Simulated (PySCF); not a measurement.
C6H7FO2 (SMILES F/C1=C/CO/C=C\CO1)

Input

```
{"job": {"kind": "nmr", "xc": "B3LYP", "basis": "pcSseg-1", "pop": false}, "charge": 0, "multiplicity": 1}
F     -1.243732     1.808651    -1.504817
C     -0.993765     1.027099    -0.422034
C     -1.634654    -0.116290    -0.248196
C     -1.309040    -0.997320     0.917252
O      0.049608    -1.418569     1.052387
C      1.011493    -1.247042     0.105578
C      1.580154    -0.145377    -0.375530
C      1.268834     1.298146    -0.100328
O     -0.052376     1.516903     0.389662
H     -2.405002    -0.418043    -0.936060
H     -1.554705    -0.483712     1.855357
H     -1.910582    -1.912536     0.854201
H      1.434113    -2.203774    -0.195831
H      2.406087    -0.282890    -1.057742
H      1.424993     1.887057    -1.015212
H      1.928575     1.687697     0.681314
```

Command:

```sh
OMP_NUM_THREADS=1 python ens_run.py task.json out
```

Geometry: GFN2-xTB.

Computed with B3LYP/pcSseg-1, SCF density, gas phase, non-relativistic (PySCF).

Predict the electron density and electron localisation function between the atoms.

C–C (1.32 Å): ρ at the midpoint is about 2.4 e/Å³; the ELF peaks at about 0.95 between the atoms: a short, multiple covalent bond.
C–O (1.34 Å): ρ is about 2.5 e/Å³ halfway; the ELF peaks at about 0.90 between the atoms (a polar covalent bond).
C–F (1.36 Å): ρ is about 2.2 e/Å³ halfway, with its minimum of 1.7 e/Å³ about 0.5 Å from C; the ELF peaks at about 0.85 between the atoms: a shared but strongly polarised pair.
C–H (1.08 Å): the density is about 2 e/Å³ at the midpoint; the ELF climbs to about 1 towards the hydrogen, as it does in any bond to H; a covalent bond by its length.

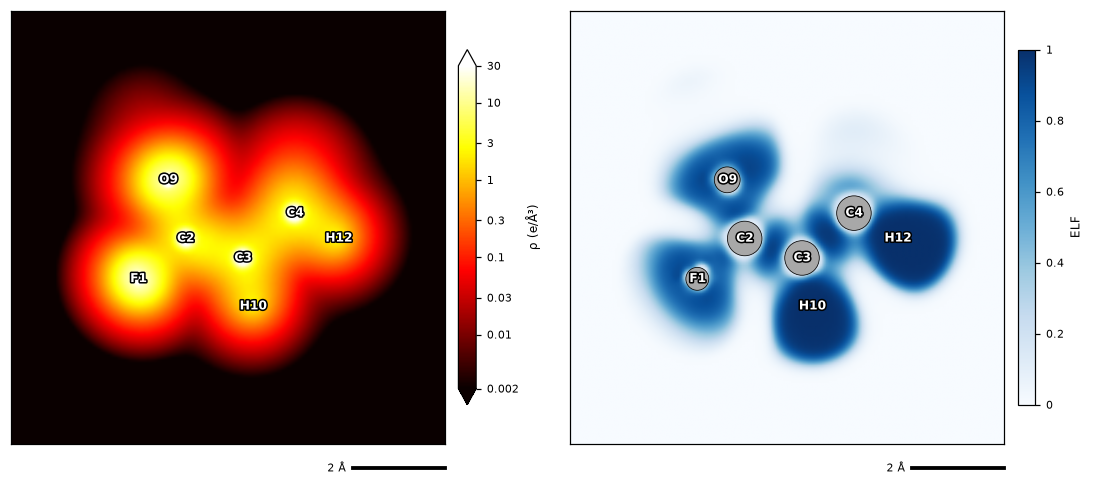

Computed electron density and electron localisation function on the plane of atoms C3, C4 and H12, in this order. Grey discs cover the atomic cores in the ELF map. 

The B3LYP/pcSseg-1 NMR shielding run behind this (16 atoms in its input) took 31 s of wall time on one thread of Arm Neoverse V1, with a peak memory of 0.78 GiB. The host was shared with other jobs, which can slow a run.
